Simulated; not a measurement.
H2O···COS (SMILES O.O=C=S)

Input

```
crystal:
  periodic: [false, false, false]
  atoms:
    - {symbol: O, position_ang: [-0.087013, -0.260577, -1.514125]}
    - {symbol: H, position_ang: [-0.554431, 0.020063, -2.303432]}
    - {symbol: H, position_ang: [0.466525, 0.484337, -1.267515]}
    - {symbol: O, position_ang: [0.795601, 0.828616, 1.159678]}
    - {symbol: C, position_ang: [0.133271, 0.010821, 1.634653]}
    - {symbol: S, position_ang: [-0.753954, -1.083361, 2.290841]}
basis:
  gaussian: {orbitals: "def2-TZVPPD.json"}
hamiltonian: {xc: pbe0, dispersion: d4}
output: {orbitals: {seedname: orbitals}}
```

Command:

```sh
dft run in.yaml --threads 4 --pin off --events-out ev --progress --plain --max-ram 9574MiB
```

Geometry: PBE0-D4/def2-TZVP.

The calculation used RKS PBE0-D4/def2-TZVPPD.

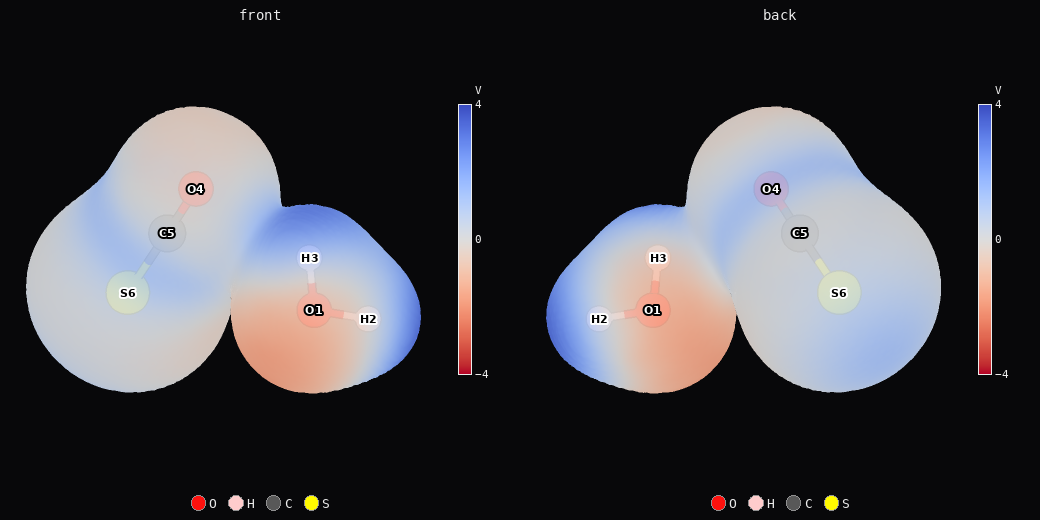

Figure 1. The electrostatic potential painted on the density surface at 0.004 e/bohr³, seen from the front and from behind; the colour scale runs from red (negative) to blue (positive).

> Describe the electrostatic potential map.

The most negative region (about −1.7 V) lies over O1, the most positive (about +3.2 V) over H2. O1 is a likely acceptor of a hydrogen bond.

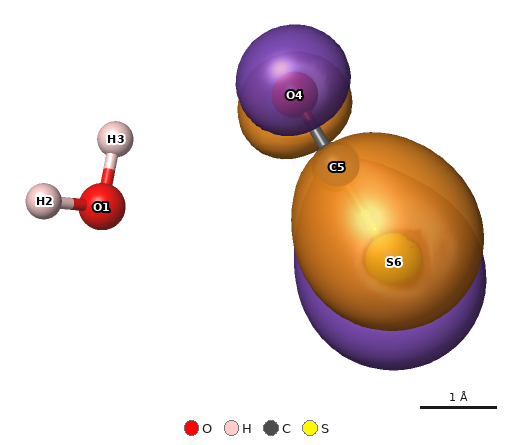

Figure 2. The HOMO−1 at ±0.1 Å⁻³ᐟ² (orange and purple are the two phases), seen at an oblique angle.

> Where does this orbital lie, and at what energy?

By Hirshfeld shares it lies mainly on S6 (about 70 %), O4 (about 20 %) and C5 (about 15 %); largely a lone pair of S6. Its energy is −8.57 eV.

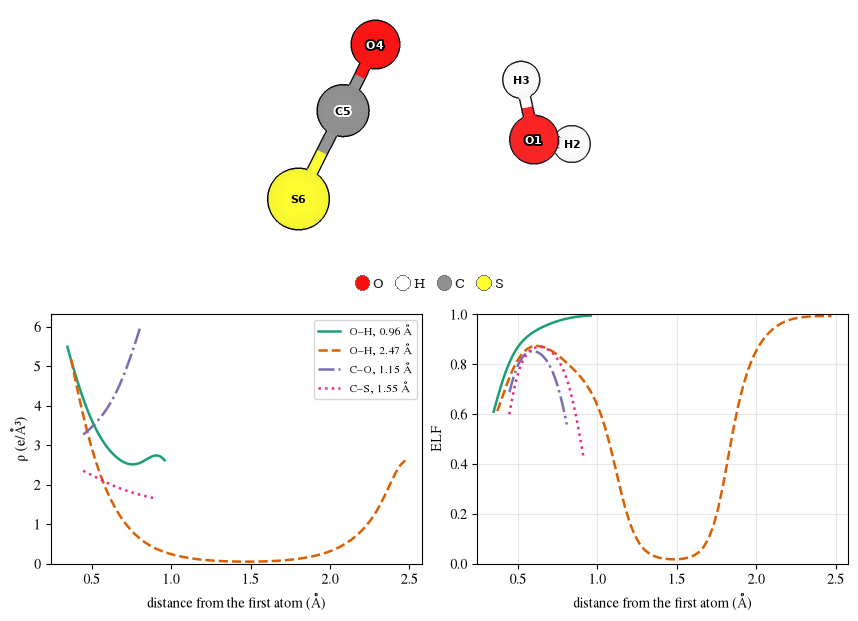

Figure 3. Total electron density and ELF along straight lines between neighbouring atoms. The curves leave out the atomic cores. The structure is drawn too.

> Compare the contacts.

O–H (0.96 Å): ρ at the midpoint is about 3.8 e/Å³; the ELF climbs to about 1 towards the hydrogen, as it does in any bond to H: a covalent bond by its length.
O4···H3 (2.47 Å): the density falls to about 0.05 e/Å³ on the way; the ELF dips to about 0 between them; by its geometry a hydrogen bond between the two molecules, with no shared pair.
C–O (1.15 Å): ρ is about 3.8 e/Å³ halfway; the ELF peaks at about 0.85 between the atoms (a multiple bond).
C–S (1.55 Å): the density is about 1.8 e/Å³ at the midpoint; the ELF peaks at about 0.85 between the atoms; a covalent bond.

Time and hardware: the PBE0-D4/def2-TZVPPD run behind this (6 atoms in its input) took 1.1 s (wall time) on 4 threads of Arm Neoverse V2. The host was shared, and the program was a development build.
